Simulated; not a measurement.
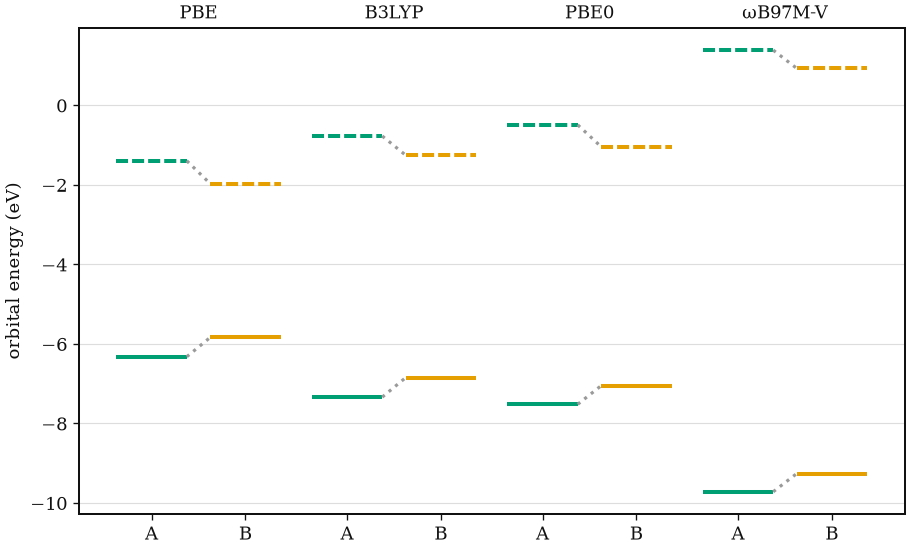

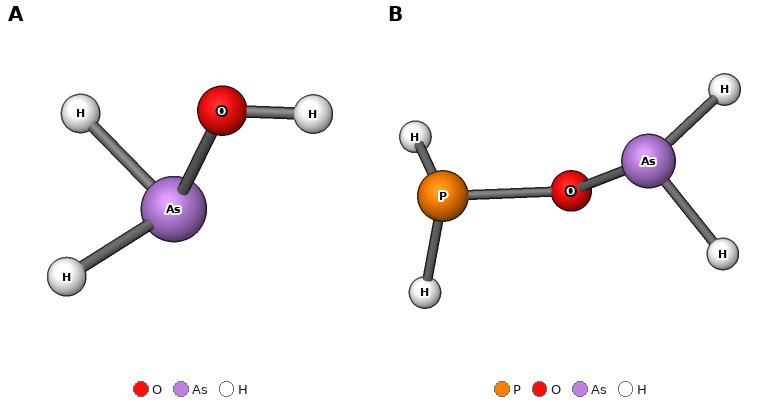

One change: A, AsH₃O (SMILES O[AsH2]), becomes B, AsPH₄O (SMILES PO[AsH2]). H on O is replaced by PH₂. HOMO (solid) and LUMO (dashed) computed in def2-TZVPP at PBE0-D4/def2-TZVP geometries, both minima by their frequencies, gas phase. Empty levels above zero depend strongly on the basis.

**What does the change do to HOMO and LUMO?**

PBE: the HOMO rises by 0.49 eV, the LUMO falls by 0.58 eV, and the separation goes from 4.93 to 3.87 eV. B3LYP: the HOMO rises by 0.49 eV, the LUMO falls by 0.48 eV, and the separation goes from 6.57 to 5.59 eV. PBE0: the HOMO rises by 0.47 eV, the LUMO falls by 0.55 eV, and the separation goes from 7.03 to 6.01 eV. ωB97M-V: the HOMO rises by 0.46 eV, the LUMO falls by 0.46 eV, and the separation goes from 11.11 to 10.20 eV.

**Do the functionals agree on the effect?**

They agree on the direction for both levels; the HOMO shift lies between 0.46 and 0.49 eV and the LUMO shift between −0.58 and −0.46 eV, while the separations themselves differ by up to 6.3 eV between functionals.
